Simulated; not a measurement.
# Run report: SiN, single-point calculation

SiN (8 atoms in the cell), computed with DFT PBE, scalar-relativistic, plane waves, PAW, no spin polarisation.

The structure was made by swapping elements on the sites of another compound; it need not be a known phase. It belongs to a series of runs on one base structure; here: rock salt type (Fm-3m, No. 225); cell x4.

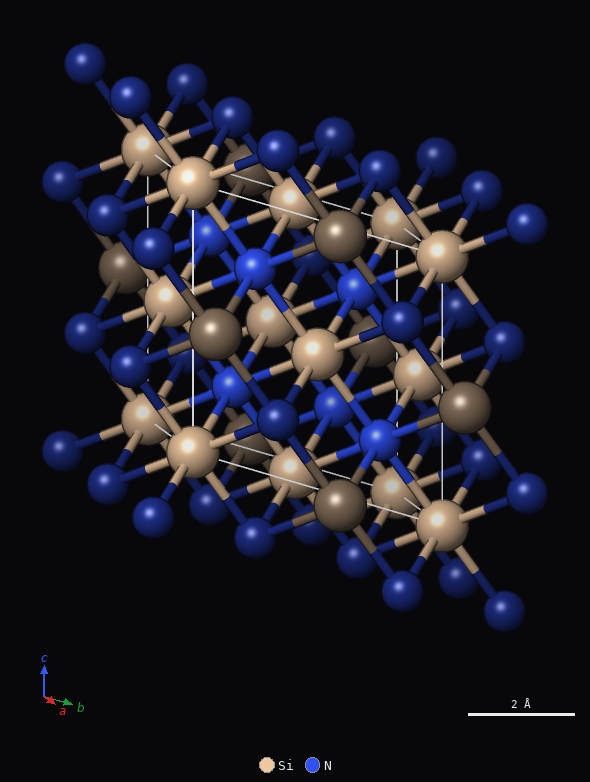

The input geometry (ball-and-stick view of the cell of the calculation, seen slightly off an axis; neighbours outside the cell are drawn fainter). Near neighbours in the crystal (not all of them lie inside the picture): Si has 6 N at 2.13 Å; N has 6 Si at 2.13 Å.

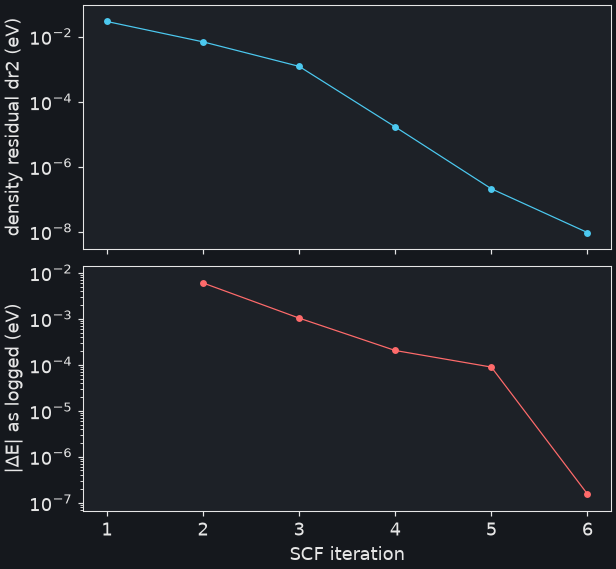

Convergence of the self-consistent field: density residual dr2 and size of the energy change against the SCF iteration. The residual falls at every step.

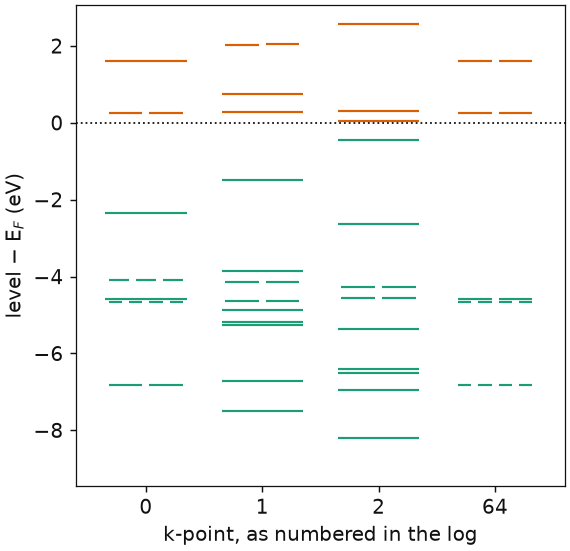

Kohn–Sham levels near the Fermi level (dotted) at the few k-points that the log prints; levels within 0.02 eV of each other stand side by side. The system is metallic on the full mesh.

The input and output of the run follow.

### Input
```yaml
crystal:
  lattice:
    - [2.1286426829, 2.1286426829, 0.0]
    - [2.1286426829, -2.1286426829, 4.2572853657]
    - [2.1286426829, -2.1286426829, -4.2572853657]
  atoms:
    - { symbol: Si, position: [0.5, 0.0, 0.5] }
    - { symbol: Si, position: [0.0, 0.5, 0.5] }
    - { symbol: Si, position: [0.0, 0.0, 0.0] }
    - { symbol: Si, position: [0.5, 0.5, 1.0] }
    - { symbol: "N", position: [1.0, 0.25, 0.75] }
    - { symbol: "N", position: [0.5, 0.75, 0.75] }
    - { symbol: "N", position: [0.5, 0.25, 0.25] }
    - { symbol: "N", position: [0.0, 0.75, 0.25] }
basis:
  ecutwfc: 420
kpoints:
  mp_grid: { grid: [8, 6, 6] }
hamiltonian:
  xc: pbe
scf:
  occupations: { method: gaussian, width: 0.1 }
output:
  forces: true
  stress: true
  eigenvalues: true
```

Run as:
```bash
dft run input.yaml --threads 1 --pin off --max-ram 2560MiB --backend cpu --events-out ev --progress --plain --runs-dir out
```

### What the program printed
```
Engine: dft, x86_64-unknown-linux-gnu
Pseudopotentials: kind: paw
Pseudopotential: Si, paw, valence charge 4, recommended cutoff 420 eV (normal), Si.paw
Pseudopotential: N, paw, valence charge 5, recommended cutoff 420 eV (normal), N.paw
Functional definition: PBE
  parameter kappa = 0.804
  parameter beta = 0.06672455060314922
  exchange = pbe_x(kappa = kappa, mu = beta*pi^2/3)
  correlation = pbe_c(beta = beta)
Crystal: 8 atoms, lattice volume = 77.161 Å³
Basis set: ecut = 420 eV, 1463 PW (Γ), exchange–correlation on 48×72×72 points (8 copies of the dense FFT grid, shifted against one another)
Bands: 26, of which v1, the nominal top of the filled ones, is band 18 counted from 1 (17 counted from 0)
Symmetry: 32 space group operations
Space group: Fm-3m (ITA 225), of the structure as read, at distance tolerance 4.3e-5 Å
k-points: 65 of 288
Non-local potential: Si, projectors of the file, l = 0: 2, l = 1: 2, l = 2: 2
Non-local potential: N, projectors of the file, l = 0: 2, l = 1: 2, l = 2: 1
PAW form: soft (Blöchl's): semilocal exchange-correlation on the pseudo side does not see the compensation charge
PAW one-centre angular grid: Si, 110 points (default); XC on 64 Gauss nodes
PAW one-centre angular grid: N, 110 points (default); XC on 64 Gauss nodes
Initial density: superposition of atomic densities (neutral atoms: chi_scale 0, normalization atom), corrected by the library's trained network
Initial wavefunctions: pseudopotential atomic-orbital guess
Functional: x = pbe(κ = 0.804, μ = 0.2195149727645171), c = pbe(β = 0.06672455060314922)
SCF iter   1: F=—  HF=-4075.564715 eV  |F-HF|=—  |Δ(HF+E_count)|=         —  Δρ=5.96e-3  dr2=2.92e-2  ethr=1.77e-3  ⟨swp⟩=6.5  Hψ=8337  notcnv=0  defer=6
preconditioner: auto → Kerker (q_TF=auto, 2.403 Å⁻¹)  [metal: Δε(μ)=0.034 eV  Ē_g=12.018 eV  σ=0.100 eV  W_gap=0.19  n_scr=10 (ndim 8)  ℏωp=25.4 eV  f_vac=0.000  D(μ)=2.57/eV (n_scr^D=22)]
SCF iter   2: F=—  HF=-4075.558659 eV  |F-HF|=—  |Δ(HF+E_count)|=   6.06e-3  Δρ=2.99e-3  dr2=6.91e-3  ethr=8.11e-5  ⟨swp⟩=1.1  Hψ=2236  notcnv=0  defer=11
SCF iter   3: F=—  HF=-4075.557623 eV  |F-HF|=—  |Δ(HF+E_count)|=   1.04e-3  Δρ=1.21e-3  dr2=1.22e-3  ethr=1.92e-5  ⟨swp⟩=1.0  Hψ=1550  notcnv=0  defer=11
SCF iter   4: F=—  HF=-4075.557418 eV  |F-HF|=—  |Δ(HF+E_count)|=   2.05e-4  Δρ=1.69e-4  dr2=1.68e-5  ethr=3.40e-6  ⟨swp⟩=2.9  Hψ=2473  notcnv=0  defer=11
SCF iter   5: F=—  HF=-4075.557508 eV  |F-HF|=—  |Δ(HF+E_count)|=   8.93e-5  Δρ=2.48e-5  dr2=2.11e-7  ethr=4.66e-8  ⟨swp⟩=2.0  Hψ=2472  notcnv=0  defer=11
SCF iter   6: F=-4075.557508 eV  HF=-4075.557508 eV  |F-HF|=3.55e-9  |Δ(HF+E_count)|=   1.54e-7  Δρ=3.85e-6  dr2=9.53e-9  ethr=2.78e-10  ⟨swp⟩=8.3  Hψ=7382  notcnv=0
SCF 1 converged in 6 iterations: F = -4075.557508 eV  dr2 = 9.53e-9
  greatest PAW one-centre occupation: 0.798 electrons in one spin orbital (limit 2), on the N atom at site 7 (counted from 0), in its partial waves of l = 0
SCF converged after 6 iterations
Free energy (F): -4075.557508 eV
Harris-Foulkes:  -4075.557508 eV  (|F-HF|=3.55e-9)
Internal energy: -4075.544157 eV  (E = F + TS)
E sigma→0 (E₀):  -4075.550833 eV
Entropy (-TS):   -0.013351 eV (-1.669 meV/atom)
Fermi energy:    13.494054 eV
--- Per-component energies (eV) ---
  E_band       = 154.130922
  E_kinetic    = 685.794843
  E_local      = -681.678494  (includes V_loc(G=0)·N_el)
  E_nonlocal   = 284.758548
  E_hartree    = 222.378108
  E_xc         = -466.345670
  E_vxc        = -499.512502  (∫ρ·V_xc dr)
  E_paw        = -2553.957596  (= ΣΔE_a)
  E_vpaw       = -79.985974  (= ΣTr[D̂ρ^β])
  E_aug_tail   = 0.000396  (compensation charges beyond the density's cutoff)
  E_ewald      = -1566.494293
  E_smearing   = -0.013351  (= −TS)
  E_closure    = 0.000000  (closes the sum)
  Σ components = -4075.557508   (vs F -4075.557508, Δ=0.00e0)
--- Forces (eV/Å), atoms counted from 1 ---
  atom   1  Si     0.00000000     0.00000000     0.00000000
  atom   2  Si     0.00000000     0.00000000    -0.00000000
  atom   3  Si     0.00000000     0.00000000     0.00000000
  atom   4  Si    -0.00000000     0.00000000     0.00000000
  atom   5  N      0.00000000     0.00000000     0.00000000
  atom   6  N      0.00000000     0.00000000     0.00000000
  atom   7  N      0.00000000     0.00000000     0.00000000
  atom   8  N      0.00000000     0.00000000     0.00000000
  max |Σ_I F_I| component: 1.97e-30 eV/Å
--- Stress (GPa, compression-positive) ---
        0.082514      -0.780593      -0.000000
       -0.780593       0.082514       0.000000
       -0.000000       0.000000      -0.614767
  P = ⅓ Tr σ = -0.1499 GPa (-1.499 kbar)
--- Band table (eV; the first three rows and the last of 65) ---
  k-point 0: bands = ["-7.1444", "-4.0744", "-4.0744", "-3.2190", "0.9392", "0.9392", "2.6347", "6.6791", "6.6818", "8.8251", "8.8251", "8.8276", "8.8276", "8.9014", "9.4002", "9.4035", "9.4043", "11.1587", "13.7460", "13.7460", "15.0928", "16.6103", "16.6103", "16.6125", "16.6125", "17.7799"]
  k-point 1: bands = ["-7.0137", "-4.4511", "-4.0451", "-3.3146", "1.1404", "1.5257", "2.8302", "5.9971", "6.7880", "8.2228", "8.3165", "8.6206", "8.8549", "8.8574", "9.3530", "9.3550", "9.6336", "12.0062", "13.7750", "14.2520", "15.5314", "15.5418", "16.8063", "16.8084", "16.9957", "17.8270"]
  k-point 2: bands = ["-6.6283", "-5.2318", "-3.9480", "-3.5372", "1.7070", "2.9217", "3.0451", "5.2960", "6.5413", "6.9949", "7.0958", "8.1277", "8.9427", "8.9451", "9.2283", "9.2303", "10.8517", "13.0453", "13.5434", "13.8065", "16.0551", "16.6385", "17.3830", "17.3850", "17.9548", "17.9989"]
  k-point 64: bands = ["-4.0752", "-4.0752", "-3.2188", "-3.2188", "0.9416", "0.9416", "2.6340", "2.6340", "6.6802", "6.6802", "6.6814", "6.6814", "8.8233", "8.8233", "8.8271", "8.8271", "8.9013", "8.9013", "13.7451", "13.7451", "15.0935", "15.0935", "16.6102", "16.6102", "16.6123", "16.6123"]
```

### Results in brief

```csv
quantity,value
outcome,converged
space group (tolerance 0.01 Å),Fm-3m (225)
electrons treated,36
free energy,−4075.5575 eV
Fermi energy,13.494 eV
gap on the k-point mesh,none (metallic)
pressure,−0.15 GPa
largest force (length of the vector),under 0.001 eV/Å
hardware,"1 thread of Intel Xeon (Granite Rapids), 192 GiB of memory available, shared host"
wall time,3.4 s
peak memory,0.43 GiB
```
